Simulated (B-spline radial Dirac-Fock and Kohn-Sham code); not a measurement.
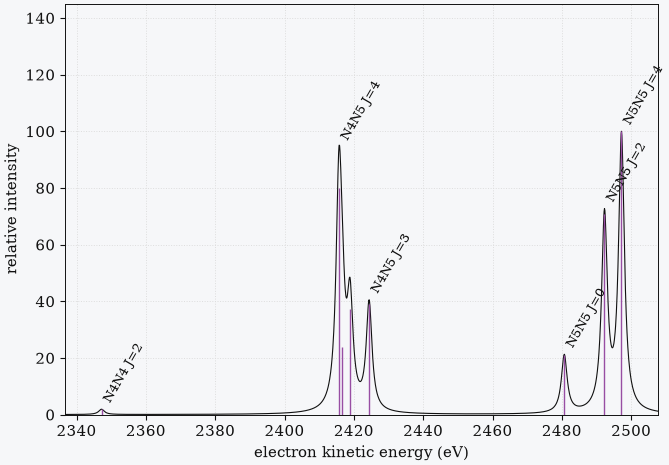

The Auger multiplet of an M5 hole with both final holes in N45, lines labelled by the leading pair of holes and J, broadened by 2.0 eV full width. Kinetic energies count from the vacuum level; very weak lines are left out. Lines are named by their largest jj component, which in light atoms can differ from the customary names. It refers to nobelium in charge state +4 (No⁴⁺) in the configuration [Rn] 5f12. Method: Dirac–Fock ΔSCF energies in intermediate coupling of the two holes, Coulomb rates, valence shells as spectators (computed with a radial B-spline solver).

What can be read from it?

The strongest line is M5-N5N5 J=4 at 2.4972 keV (27 % of the multiplet), followed by M5-N4N5 J=4 at 2.4157 keV (21 %), M5-N5N5 J=2 at 2.4923 keV (19 %), M5-N4N5 J=3 at 2.4244 keV (10 %). The lines shown span 2.347 keV to 2.497 keV.

Timing: the run behind this needed 66 s on one thread of Arm Neoverse V1. The host was shared, so the time is rough.
